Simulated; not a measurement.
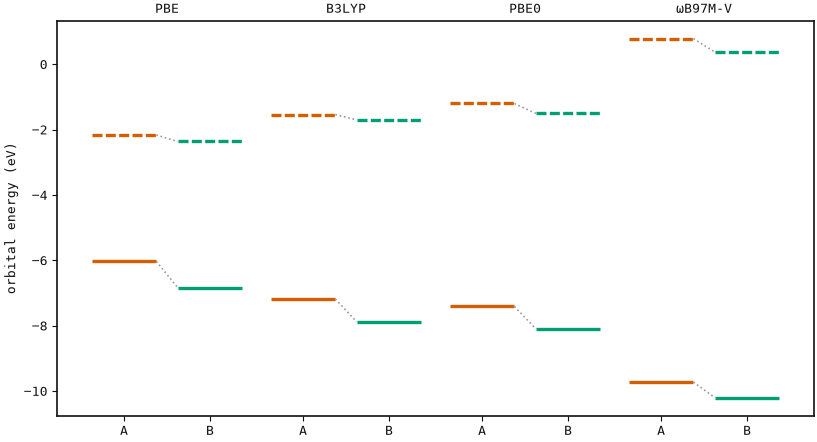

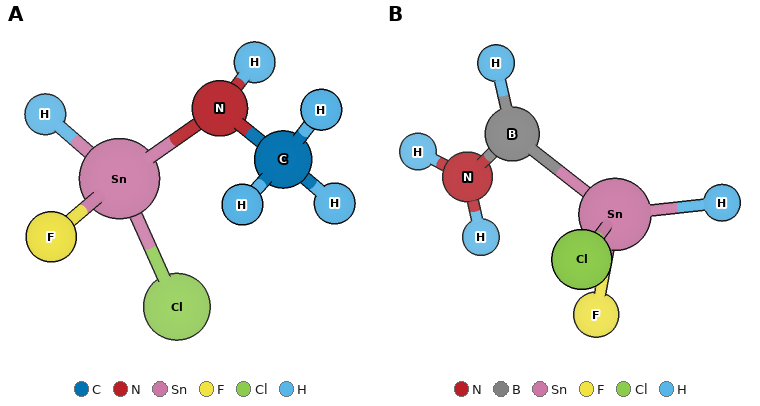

One change: A, CH₅ClFNSn (SMILES C[NH][Sn@H]([F])[Cl]), becomes B, BSnNH₄ClF (SMILES N[BH][Sn@H]([F])[Cl]). CH₄N (bound through N) on Sn is replaced by BNH₃ (bound through B). HOMO (solid) and LUMO (dashed) computed in def2-TZVPP at PBE0-D4/def2-TZVP geometries, both minima by their frequencies, gas phase. Empty levels above zero depend strongly on the basis.

Question: What does the change do to HOMO and LUMO?

Answer: PBE: the HOMO falls by 0.81 eV, the LUMO falls by 0.20 eV, and the separation goes from 3.87 to 4.47 eV. B3LYP: the HOMO falls by 0.70 eV, the LUMO falls by 0.16 eV, and the separation goes from 5.64 to 6.18 eV. PBE0: the HOMO falls by 0.68 eV, the LUMO falls by 0.30 eV, and the separation goes from 6.21 to 6.59 eV. ωB97M-V: the HOMO falls by 0.48 eV, the LUMO falls by 0.41 eV, and the separation goes from 10.51 to 10.57 eV.

Question: Do the functionals agree on the effect?

Answer: They agree on the direction for both levels; the HOMO shift lies between −0.81 and −0.48 eV and the LUMO shift between −0.41 and −0.16 eV, while the separations themselves differ by up to 6.6 eV between functionals.

Note: core potentials past krypton; spin-orbit coupling is left out, and with Sn it can shift these values; one conformer of each flexible molecule.
